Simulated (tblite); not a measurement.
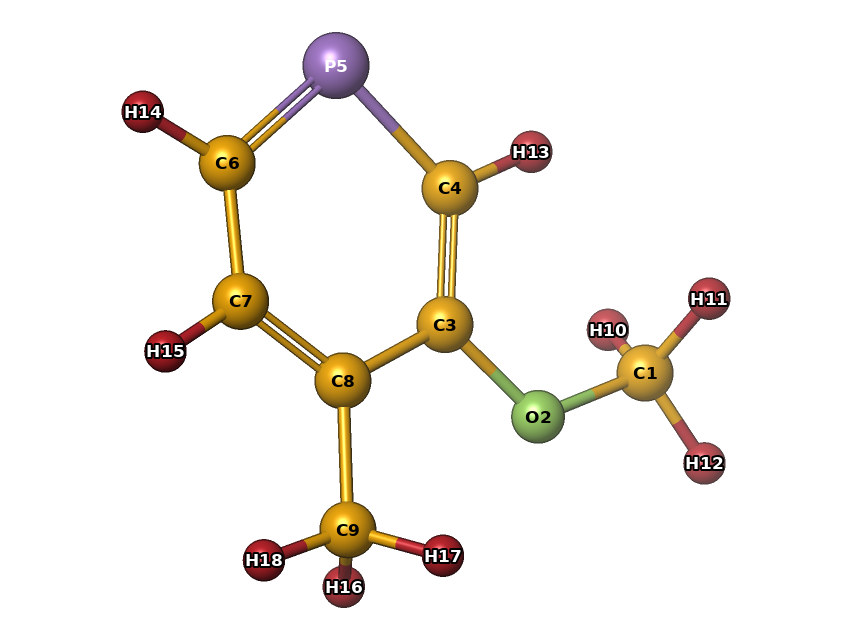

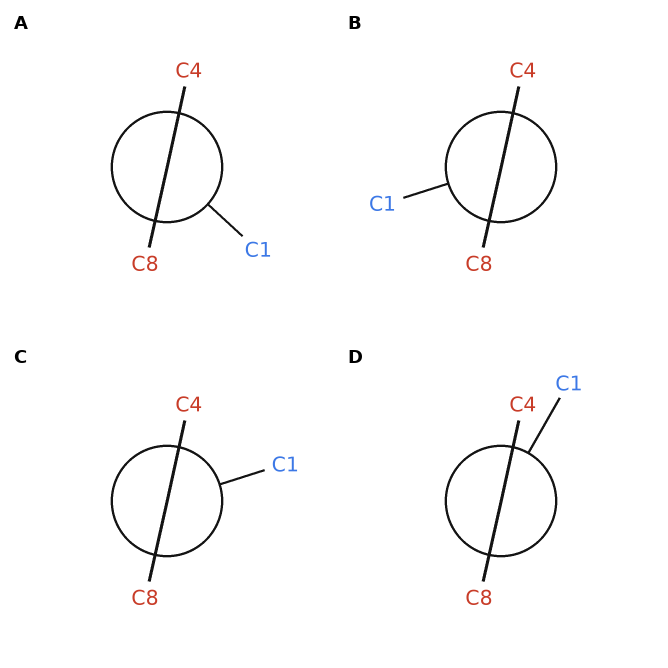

Atoms fade into the background with distance from the viewer. Bonds that would overlap in a projection are set slightly apart. Computed geometry: GFN2-xTB optimisation. A GFN2-xTB frequency run at this geometry shows a minimum.

**Which Newman projection shows the view along C3–O2, with C3 in front?**

D. The torsion angle C4–C3–O2–C1 is 0°, synperiplanar (eclipsed).

Time and hardware: the GFN2-xTB harmonic vibrations run behind this (18 atoms in its input) took 0.5 s of wall time on one thread of AMD EPYC 9R45, with a peak memory of 0.18 GiB. The host was shared with other jobs, which can slow a run.
